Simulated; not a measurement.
## From PBE to G0W0: SnS (puckered)

How far does one-shot GW move the PBE gap of SnS (puckered)?

Program: an electronic-structure code. Level of theory: PBE, then G0W0 on it, plane waves, PAW. Results are calculated unless marked as measured.

**1. Set-up**

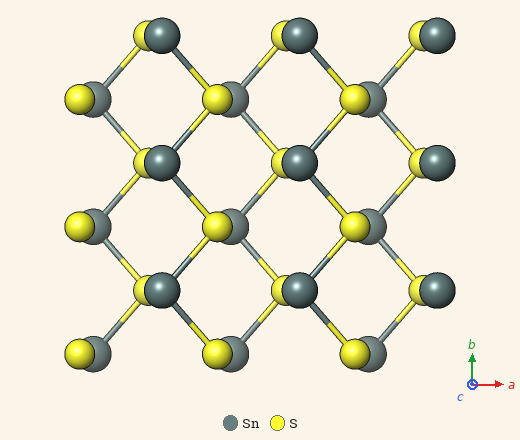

Start, viewed from above; tin teal, sulfur yellow. 3×3×1 cells are drawn.

The cell holds 4 atoms: 2 Sn and 2 S. Its edges and angles: a = 4.384 Å, b = 4.056 Å, c = 29.100 Å, α = 90.0°, β = 90.0°, γ = 90.0°. Vacuum lies along c.

The structure was relaxed with PBE-D3(BJ). The runs that relaxed it are not among those shown. The default PAW set here is soft_2. Its files were made with PBE. The Coulomb interaction is cut off across the vacuum.

**2. Bands along the symmetry lines**

Levels along a band path and on the mesh show where this functional puts the band edges.

This step: DFT, PBE, plane waves, PAW.

Contents of input.yaml:

```yaml
crystal:
  lattice:
    - [4.3844724248, 0.0, 0.0]
    - [0.0, 4.0558219107, 0.0]
    - [0.0, 0.0, 29.1]
  atoms:
    - { symbol: Sn, position: [0.1193307905, 0.25, 0.4494982383] }
    - { symbol: Sn, position: [0.6193307905, 0.75, 0.5505017617] }
    - { symbol: S, position: [0.5206692095, 0.75, 0.4625806183] }
    - { symbol: S, position: [0.0206692095, 0.25, 0.5374193817] }
  periodic: [true, true, false]
kpoints:
  mp_grid: { grid: [4, 6, 1] }
  band_path:
    path: [[0, 0, 0], [0.5, 0, 0], [0.5, 0.5, 0], [0, 0.5, 0], [0, 0, 0]]
    npoints: 10
hamiltonian:
  xc: pbe
scf:
  occupations: { method: fermi_dirac, width: 0.02 }
  n_extra_bands: 5
output:
  eigenvalues: true
  write_density: true
  write_potential: true
  elf: true
  volumetric_format: npy
```

On the command line:

```
dft run input.yaml --threads 3 --pin off --max-ram 92160MiB --backend cuda --events-out ev --progress --plain --runs-dir out --devices 1 --max-vram 13GiB  # rebuilt from the run's record
```

Numbers of over 12 decimals in the logs are rounded to 6 here.

The program printed:

```text
scf.n_extra_bands = 5 over 20 filled bands (N_el = 40.0): the run solves 25 bands
GPUs: using 1 of 1 available (devices: 1).
Engine: dft, x86_64-unknown-linux-gnu
Pseudopotentials: kind: paw
Pseudopotential: Sn, paw, valence charge 14, recommended cutoff 420 eV (normal), Sn.paw
Pseudopotential: S, paw, valence charge 6, recommended cutoff 420 eV (normal), S.paw
Functional definition: PBE
  parameter kappa = 0.804
  parameter beta = 0.066725
  exchange = pbe_x(kappa = kappa, mu = beta*pi^2/3)
  correlation = pbe_c(beta = beta)
device memory: the entry about to start is reckoned to put 2.9 GiB on a device that reports 68.5 GiB free (of which the cap on the GPU budget leaves the run 13.0 GiB)
GPU FFT provider: cuFFT
GPU libraries: cuBLAS 13.8.2, cuFFT 12.4.0, cuSOLVER 12.3.4
Crystal: 4 atoms, lattice volume = 517.475 Å³
Basis set: ecut = 420 eV, 10051 PW (Γ)
Bands: 25, of which v1, the nominal top of the filled ones, is band 20 counted from 1 (19 counted from 0)
Symmetry: 4 space group operations
Space group: Pmn21 (ITA 31), of the structure as read, at distance tolerance 8.0e-5 Å
k-points: 12 of 24 (time reversal used)
Non-local potential: Sn, projectors of the file, l = 0: 2, l = 1: 2, l = 2: 2, l = 3: 2
Non-local potential: S, projectors of the file, l = 0: 2, l = 1: 2, l = 2: 2
PAW form: soft (Blöchl's): semilocal exchange-correlation on the pseudo side does not see the compensation charge
PAW one-centre angular grid: Sn, 590 points (default); XC on 64 Gauss nodes
PAW one-centre angular grid: S, 110 points (default); XC on 64 Gauss nodes
Initial density: superposition of atomic densities (neutral atoms: chi_scale 0, normalization atom), corrected by the library's trained network
Initial wavefunctions: pseudopotential atomic-orbital guess
GPU buffer pool allocated for 180000 grid points (all kernels)
GPU transforms: local potential and band sums: pruned to the plane-wave sphere, on 30×27×200
Functional: x = pbe(κ = 0.804, μ = 0.219515), c = pbe(β = 0.066725)
SCF iter   1: F=—  HF=-13854.198373 eV  |F-HF|=—  |Δ(HF+E_count)|=         —  Δρ=1.06e-3  dr2=1.56e-2  ethr=1.77e-3  ⟨swp⟩=13.0  Hψ=2196  notcnv=0
preconditioner: auto → Resta (q_TF=auto, 1.781 Å⁻¹)  ε∞=1.8  [insulator: Δε(μ)=1.790 eV  Ē_g=8.235 eV  σ=0.020 eV  W_gap=1.00  n_scr=52 (ndim 8)  ℏωp=7.3 eV  f_vac=0.754  D(μ)=0.00/eV (n_scr^D=0)  ε∞_Penn≈1.8  vacuum switching on, ρ_ref=4.9e-3 e/Å³]
SCF iter   2: F=—  HF=-13854.196460 eV  |F-HF|=—  |Δ(HF+E_count)|=   1.91e-3  Δρ=5.26e-4  dr2=3.12e-3  ethr=3.90e-5  ⟨swp⟩=4.2  Hψ=848  notcnv=0  defer=12
SCF iter   3: F=—  HF=-13854.195943 eV  |F-HF|=—  |Δ(HF+E_count)|=   5.17e-4  Δρ=2.19e-4  dr2=2.76e-4  ethr=7.81e-6  ⟨swp⟩=3.7  Hψ=661  notcnv=0  defer=12
SCF iter   4: F=—  HF=-13854.196241 eV  |F-HF|=—  |Δ(HF+E_count)|=   2.97e-4  Δρ=6.91e-5  dr2=3.01e-5  ethr=6.89e-7  ⟨swp⟩=2.2  Hψ=545  notcnv=0  defer=12
SCF iter   5: F=—  HF=-13854.196351 eV  |F-HF|=—  |Δ(HF+E_count)|=   1.10e-4  Δρ=2.14e-5  dr2=4.20e-6  ethr=7.53e-8  ⟨swp⟩=3.2  Hψ=663  notcnv=0  defer=12
SCF iter   6: F=—  HF=-13854.196351 eV  |F-HF|=—  |Δ(HF+E_count)|=   1.87e-7  Δρ=4.32e-6  dr2=1.33e-7  ethr=1.05e-8  ⟨swp⟩=3.0  Hψ=615  notcnv=0  defer=12
SCF iter   7: F=-13854.196351 eV  HF=-13854.196351 eV  |F-HF|=1.29e-8  |Δ(HF+E_count)|=   6.18e-8  Δρ=1.86e-6  dr2=2.72e-8  ethr=2.50e-10  ⟨swp⟩=11.7  Hψ=1264  notcnv=0
SCF 1 converged in 7 iterations: F = -13854.196351 eV  dr2 = 2.72e-8
  greatest PAW one-centre occupation: 0.992 electrons in one spin orbital (limit 2), on the Sn atom at site 1 (counted from 0), in its partial waves of l = 2
device memory: the entry about to start is reckoned to put 3.5 GiB on a device that reports 57.0 GiB free (of which the cap on the GPU budget leaves the run 13.0 GiB)
NSCF: frozen V_eff on 41 k-points
WARN: The output density's exchange-correlation potential varies sharply where the density is thin. Do not read a vacuum level from v_tot or v_xc, or from such a field of the output density. On a cell that repeats whose density bears no net charge and no dipole along the vacuum's axis use v_es (v_loc + v_h of the components); under efield.dipole_correction with no amplitude use v_es + v_field, which holds any externa [...]
SCF converged after 7 iterations
Free energy (F): -13854.196351 eV
Harris-Foulkes:  -13854.196351 eV  (|F-HF|=1.29e-8)
Internal energy: -13854.196351 eV  (E = F + TS)
E sigma→0 (E₀):  -13854.196351 eV
Fermi energy:    -3.842439 eV
--- Per-component energies (eV) ---
  E_band       = -702.992052
  E_kinetic    = 581.911462
  E_local      = -47947.143862  (includes V_loc(G=0)·N_el)
  E_nonlocal   = -8.426627
  E_hartree    = 23873.771818
  E_xc         = -959.213894
  E_vxc        = -365.837599  (∫ρ·V_xc dr)
  E_paw        = -9467.475586  (= ΣΔE_a)
  E_vpaw       = -711.045046  (= ΣTr[D̂ρ^β])
  E_aug_tail   = 0.000002  (compensation charges beyond the density's cutoff)
  E_ewald      = 20072.380335
  E_smearing   = -0.000000  (= −TS)
  E_closure    = -0.000000  (closes the sum)
  Σ components = -13854.196351   (vs F -13854.196351, Δ=0.00e0)
--- Band table (eV; the first three rows and the last of 12) ---
  k-point 0: bands = [... 16 lower, -7.5582, -6.2780, -6.1884, -4.7421, -2.9375, -1.4106 (-1.4106°), -0.9956 (-0.9957°), -0.7230, ... 1 higher]
  k-point 1: bands = [... 16 lower, -7.3494, -6.2438, -5.8094, -4.9111, -2.6989, -1.6027 (-1.6026°), -0.9938 (-0.9937°), -0.9553, ... 1 higher]
  k-point 2: bands = [... 16 lower, -6.8434, -6.2308, -5.3340, -5.2281, -2.8999, -2.0267, -1.6365, -1.5921, ... 1 higher]
  k-point 11: bands = [... 16 lower, -7.7809, -7.7809, -5.9875, -5.9875, -1.1711, -1.1711, -0.3745, -0.3745, ... 1 higher]
  ° read free of the cell's end (the report's vacuum.weakly_bound_levels)
```

The job ended after 9.3 s (1 × NVIDIA H100 80GB HBM3 (shared by 6 runs) with 3 threads of AMD EPYC 7R13 (Zen 3), shared host; peak memory 1 GiB; 11 s of CPU time).

The column dr2 measures how far the density is from self-consistency, as an energy; F and HF (Harris–Foulkes) agree once it is small.

This step gave:

```
filled bands                    : 20
gap                             : 1.656 eV
valence top at                  : Γ
conduction bottom at            : k = (0.000, 0.400, 0.000)
least direct gap                : 1.804 eV
cell height                     : 29.10 Å
thickness between outer atoms   : 2.939 Å
ionisation potential (top face) : 4.742 eV
electron affinity (top face)    : 3.086 eV
```

Over mesh and path the gap is 1.656 eV, from k = Γ to k = (0.000, 0.400, 0.000). The least direct gap found is 1.804 eV, at k = (0.400, 0.000, 0.000). On the 4×6×1 mesh alone the same run gives 1.805 eV, so that mesh misses an edge of PBE: 1.805 − 1.656 = +0.149 eV. The program's warnings for this run: xc potential rough in thin density.

Electronic bands along the path, in eV, zero at the top of the highest nominally filled band:

| point | band 17 | band 18 | band 19 | band 20 | band 21 | band 22 | band 23 | band 24 |
| --- | --- | --- | --- | --- | --- | --- | --- | --- |
| Γ | -2.82 | -1.54 | -1.45 | 0.00 | 1.80 | 3.33 | 3.75 | 4.02 |
| X | -1.78 | -1.78 | -0.34 | -0.34 | 2.10 | 2.10 | 3.39 | 3.39 |
| S | -3.04 | -3.04 | -1.25 | -1.25 | 3.57 | 3.57 | 4.37 | 4.37 |
| Y | -1.72 | -1.72 | -0.60 | -0.60 | 1.94 | 1.94 | 3.06 | 3.06 |
| Γ | -2.82 | -1.54 | -1.45 | 0.00 | 1.80 | 3.33 | 3.75 | 4.02 |

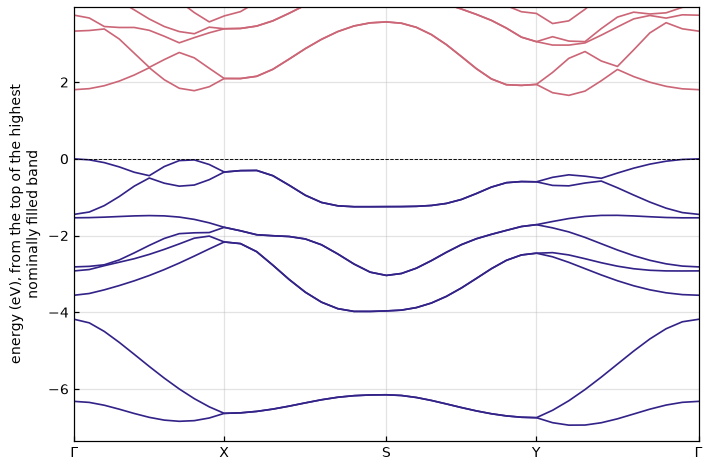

Electronic bands along the path; lines of filled and empty bands in two colours.

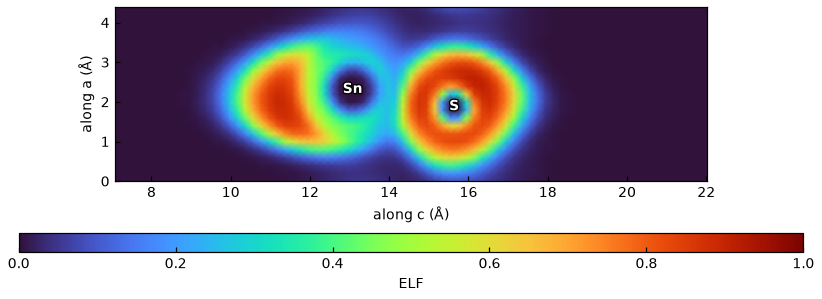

ELF in the ca plane at fractional y = 0.250, with atoms of Sn and S within 0.2 Å of it. It is the smooth field of the valence electrons, not physical close to the nuclei. The map starts off the cell's origin, so that atoms lie inside it. The far vacuum is left out of the map.

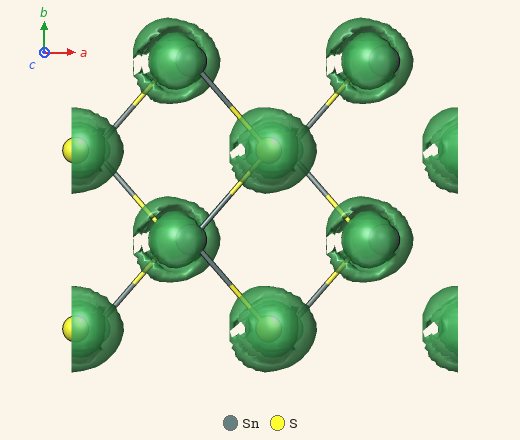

Surface of ELF = 0.83. 2×2×1 cells are drawn.

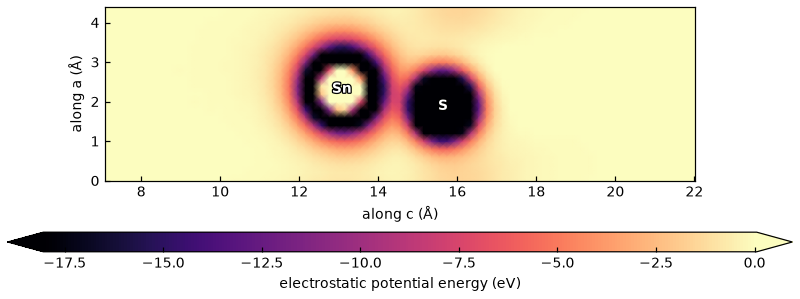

Electrostatic potential energy in the ca plane at fractional y = 0.250, with atoms of Sn and S within 0.2 Å of it. With pseudopotentials it is smooth inside the atoms' cores, unlike the true potential. The map starts off the cell's origin, so that atoms lie inside it. The far vacuum is left out of the map.

**3. G0W0 on the 6×6×1 mesh**

G0W0 replaces the xc potential by a self-energy built once from the orbitals of the start. Levels are corrected in the window of bands that the input names, at points of the mesh.

This step: G0W0 on PBE, plane waves, PAW.

input.yaml, the sections that differ from step 2:

```yaml
kpoints:
  mp_grid: { grid: [6, 6, 1] }
scf:
  occupations: { method: fixed }
  convergence: { dr2_threshold: 1.0e-10 }
gw:
  n_empty_bands: 1003
  ecut_chi: 90.0
  qp_bands: [v2, c2]
  qp_kpoints: band_edges
  screening: { model: contour_deformation }
# crystal, hamiltonian: as in step 2
# output: removed
```

The program printed:

```text
GPUs: using 1 of 1 available (devices: 1).
[...]
GPU FFT provider: cuFFT
GPU libraries: cuBLAS 13.8.2, cuFFT 12.4.0, cuSOLVER 12.3.4
Crystal: 4 atoms, lattice volume = 517.475 Å³
Basis set: ecut = 420 eV, 10051 PW (Γ)
Bands: 24, of which v1, the nominal top of the filled ones, is band 20 counted from 1 (19 counted from 0)
Symmetry: 4 space group operations
[...]
k-points: 16 of 36 (time reversal used)
[...]
GPU buffer pool allocated for 180000 grid points (all kernels)
[...]
SCF iter   1: F=—  HF=-13854.192478 eV  |F-HF|=—  |Δ(HF+E_count)|=         —  Δρ=9.78e-4  dr2=1.29e-2  ethr=1.77e-3  ⟨swp⟩=7.3  Hψ=2012  notcnv=0  defer=29
[...]
SCF iter   9: F=-13854.191972 eV  HF=-13854.191972 eV  |F-HF|=3.64e-12  |Δ(HF+E_count)|=  2.53e-10  Δρ=7.85e-8  dr2=3.45e-11  ethr=1.00e-12  ⟨swp⟩=12.2  Hψ=1894  notcnv=0
SCF 1 converged in 9 iterations: F = -13854.191972 eV  dr2 = 3.45e-11
[...]
NSCF: frozen V_eff on 16 k-points, pencils in batches of 32, up to order 96
the band table was solved once the SCF had ended and its energy, with any forces and stress, was formed, with the checks that follow a solve (2431 applications of the Hamiltonian). They found nothing against the state; the energy, forces and stress were not computed again (output.eigenvalues in the input reference)
NSCF: frozen V_eff on 16 k-points
G₀W₀ screening: q 1/16
[... further progress lines ...]
SCF converged after 9 iterations
Free energy (F): -13854.191972 eV
[...]
Internal energy: -13854.191972 eV  (E = F + TS)
E sigma→0 (E₀):  -13854.191972 eV
Fermi energy:    -4.741976 eV
[...]
--- Band table (eV; the first three rows and the last of 16) ---
  k-point 0: bands = [... 16 lower, -7.5582, -6.2778, -6.1881, -4.7420, -2.9382, -1.4111 (-1.4111°), -0.9962, -0.7238]
  k-point 1: bands = [... 16 lower, -7.3495, -6.2434, -5.8095, -4.9111, -2.6997, -1.6034 (-1.6033°), -0.9945, -0.9557]
  k-point 2: bands = [... 16 lower, -6.8435, -6.2303, -5.3343, -5.2285, -2.9006, -2.0274, -1.6377, -1.5927]
  k-point 15: bands = [... 16 lower, -7.7808, -7.7808, -5.9878, -5.9878, -1.1716, -1.1716, -0.3747, -0.3747]
  ° read free of the cell's end (the report's vacuum.weakly_bound_levels)
--- G₀W₀: contour deformation, 6 samples at zero and on the imaginary axis and 1 off it, 36 q-points, 1003 empty bands' worth ---
  eigenvalues of the whole cell's RPA ε∞ on this k-mesh (on a slab, of 1 + 4πα/V) = 1.1761, 2.8997, 2.9047; static W/v taken at q = 0 is 0.551384
  bands read: the sum over 1023 bands ends inside a degenerate multiplet in 7 slots, whose members it reads at an even weight; the widest, k=3: bands 1023 to 1024 (counted from 1) at 1/2 each
  gw.qp_kpoints: band_edges: 11 of 16 stored k-points solved, in 1 pass; an edge of the gap read off the rows below is read off those points alone
    valence top: of the k-points left out ik 13 came nearest to being solved in a further pass, in band 20 (counted from 1, as in the quasiparticle table): it holds the edge there only if its correction is more favourable than any solved in that band by at least 0.433 eV; those differ by 0.135 eV
    conduction bottom: of the k-points left out ik 10 came nearest to being solved in a further pass, in band 21 (counted from 1, as in the quasiparticle table): it holds the edge there only if its correction is more favourable than any solved in that band by at least 0.574 eV; those differ by 0.062 eV
    ik  band        ε_KS         Σx   Σc(E_QP)       V_xc       Z   E_QP_lin       E_QP  E_QP is
     0    19     -6.1881   -16.6370     2.1828   -13.7901  0.6991    -6.8706    -6.8522  root
     0    20     -4.7420   -16.9122     1.3460   -14.9142  0.7253    -5.4063    -5.3939  root
     0    21     -2.9382    -5.6030    -2.9840    -8.9539  0.7716    -2.5679    -2.5714  root
     0    22     -1.4111    -6.3942    -3.7500   -10.5350  0.7528    -1.0158    -1.0204  root
     1    19     -5.8095   -16.4226     1.6136   -14.1565  0.7164    -6.4767    -6.4621  root
     1    20     -4.9111   -16.5960     1.3466   -14.5753  0.7251    -5.5990    -5.5852  root
     1    21     -2.6997    -5.7142    -3.0605    -9.1588  0.7687    -2.3117    -2.3157  root
     1    22     -1.6034    -7.8401    -3.6360   -11.9621  0.7414    -1.1088    -1.1174  root
     2    19     -5.3343   -15.6221     1.2496   -13.6530  0.7250    -6.0711    -6.0539  root
     2    20     -5.2285   -16.2229     1.1461   -14.4206  0.7301    -5.8968    -5.8845  root
     2    21     -2.9006    -7.4986    -3.2166   -11.1130  0.7608    -2.4989    -2.5027  root
     2    22     -2.0274    -6.0325    -3.2768    -9.7357  0.7595    -1.5954    -1.6011  root
     3    19     -5.3409   -15.0976     0.9301   -13.4666  0.7328    -6.0564    -6.0417  root
     3    20     -5.3409   -15.0976     0.9301   -13.4666  0.7328    -6.0564    -6.0417  root
     3    21     -2.8010    -8.2126    -3.0942   -11.7012  0.7565    -2.4027    -2.4065  root
     3    22     -2.8010    -8.2126    -3.0942   -11.7012  0.7565    -2.4027    -2.4065  root
     4    19     -5.6349   -16.7438     1.6616   -14.4609  0.7139    -6.2695    -6.2561  root
     4    20     -4.9955   -16.4248     1.3403   -14.4064  0.7248    -5.6879    -5.6736  root
     4    21     -2.6655    -5.8494    -3.0324    -9.2675  0.7681    -2.2757    -2.2797  root
     4    22     -1.7390    -7.7804    -3.5456   -11.7765  0.7460    -1.2813    -1.2885  root
     5    19     -5.3876   -16.9154     1.5086   -14.7772  0.7211    -6.0292    -6.0173  root
     5    20     -5.0405   -16.1836     1.2760   -14.2188  0.7260    -5.7440    -5.7293  root
     5    21     -2.4507    -5.9813    -3.1133    -9.4962  0.7652    -2.0445    -2.0491  root
     5    22     -2.0020    -7.8998    -3.5235   -11.9037  0.7515    -1.5149    -1.5215  root
     6    19     -5.7639   -15.6273     1.3388   -13.5857  0.7217    -6.4842    -6.4667  root
     6    20     -5.1587   -15.8744     1.1879   -13.9904  0.7277    -5.8695    -5.8548  root
     6    21     -2.5102    -7.3573    -3.2681   -11.0523  0.7593    -2.0785    -2.0833  root
     6    22     -2.1153    -8.2168    -3.3546   -12.0237  0.7468    -1.6570    -1.6630  root
     7    19     -5.5316   -15.7274     1.3030   -13.7178  0.7242    -6.2546    -6.2383  root
     7    20     -5.5316   -15.7274     1.3030   -13.7178  0.7242    -6.2546    -6.2383  root
     7    21     -2.5783    -7.6065    -3.2392   -11.2627  0.7566    -2.1568    -2.1613  root
     7    22     -2.5783    -7.6065    -3.2392   -11.2627  0.7566    -2.1568    -2.1613  root
     8    19     -5.4375   -15.3747     1.1789   -13.4857  0.7250    -6.1650    -6.1476  root
     8    20     -4.8251   -16.8392     1.1128   -15.1546  0.7290    -5.4054    -5.3968  root
     8    21     -2.8427    -7.6599    -3.2104   -11.2588  0.7623    -2.4506    -2.4542  root
     8    22     -2.0155    -6.4657    -3.2430   -10.1430  0.7569    -1.5753    -1.5812  root
     9    19     -5.4088   -16.0438     1.3042   -14.0882  0.7236    -6.0735    -6.0602  root
     9    20     -5.1280   -15.9021     1.1407   -14.0889  0.7287    -5.8139    -5.8005  root
     9    21     -2.3644    -7.3793    -3.2819   -11.0902  0.7584    -1.9304    -1.9354  root
     9    22     -1.8728    -8.4881    -3.4596   -12.4302  0.7456    -1.3832    -1.3904  root
    12    19     -5.0848   -15.3271     0.8195   -13.8885  0.7340    -5.7145    -5.7038  root
    12    20     -5.0848   -15.3271     0.8195   -13.8885  0.7340    -5.7145    -5.7038  root
    12    21     -2.6471    -8.7969    -3.0432   -12.2479  0.7544    -2.2353    -2.2393  root
    12    22     -2.6471    -8.7969    -3.0432   -12.2479  0.7544    -2.2353    -2.2393  root
```

Run time: 3.2 min. Hardware: 1 × NVIDIA H100 80GB HBM3 (shared by 6 runs) with 3 threads; peak memory 6.1 GiB; 5 min of CPU time.

Numbers from this step:

* bands summed: 1023
* plane waves in the screening matrix: 1009
* q-points in the mesh: 36
* G0W0 gap over the corrected points: 2.822 eV
* k of the valence top: 0, 0, 0
* k of the conduction bottom: 0, 0, 0
* starting gap on the mesh: 1.804 eV
* Z at the valence top: 0.7253
* Z at the conduction bottom: 0.7716
* least direct G0W0 gap over the corrected points: 2.822 eV

Over 11 of 16 irreducible mesh points the G0W0 gap is 2.822 eV, direct, at k = Γ. The PBE gap of this run on the mesh is 1.804 eV. The two states that bound the G0W0 gap lie that far apart at the start, so the correction of the gap is 2.822 − 1.804 = +1.018 eV. The start of this run differs from the step before in mesh (4×6×1 and 6×6×1).

Labels follow the order of the start: v1 is the top filled band, c1 the lowest empty one; levels that stay degenerate share a row, the window can cut a multiplet, doubted levels are not marked in this list, bands outside the window were not corrected, and the list may be a part of the corrected levels. The levels before and after the correction (eV, zero at the valence-band top of each column):

|  | conduction bottom | valence top |
| --- | --- | --- |
| Kohn-Sham | 1.80 | 0.00 |
| G0W0 | 2.82 | 0.00 |

|  | level | occupation | energy (eV) |
| --- | --- | --- | --- |
| Kohn-Sham | Γ v2 | 2 | -1.446 |
| Kohn-Sham | Γ v1 | 2 | 0.000 |
| Kohn-Sham | Γ c1 | 0 | 1.804 |
| Kohn-Sham | Γ c2 | 0 | 3.331 |
| G0W0 | Γ v2 | 2 | -1.458 |
| G0W0 | Γ v1 | 2 | 0.000 |
| G0W0 | Γ c1 | 0 | 2.822 |
| G0W0 | Γ c2 | 0 | 4.373 |

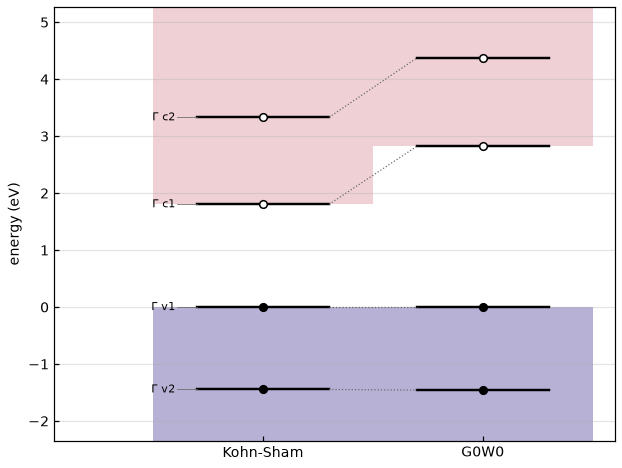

Levels before and after the correction. Shaded: valence and conduction bands. Filled marks are occupied levels, open marks empty ones.

The parts of the quasiparticle energy for the two states that bound the G0W0 gap, in eV on the run's own scale (QP = start + Σx + Σc − Vxc, with Σc at the quasiparticle energy):

| edge | k | band | start | Σx | Σc | Vxc | Z | QP |
| --- | --- | --- | --- | --- | --- | --- | --- | --- |
| valence top | Γ | 20 | −4.742 | −16.912 | 1.346 | −14.914 | 0.725 | −5.394 |
| conduction bottom | Γ | 21 | −2.938 | −5.603 | −2.984 | −8.954 | 0.772 | −2.571 |

(Continued in part 2 of 2.)

[Paths, hosts, dates, memory and timing lines, banners, echoed tables and standing remarks are left out of the program output.]

[Logs are printed without paths, hosts, clocks, repeated set-up lines and the standing remarks that a program may print on its own settings, such as how far it seeks lower states.]

[Runs of the session that timed out or met a known fault of the program may be left out.]

[Cells called generated may have been cut or substituted from an entry of the Crystallography Open Database or the Materials Project.]

[Hosts, paths, dates, database ids (printed as entryN), source tags and the programs' standing remarks are cut or masked in the printed files.]
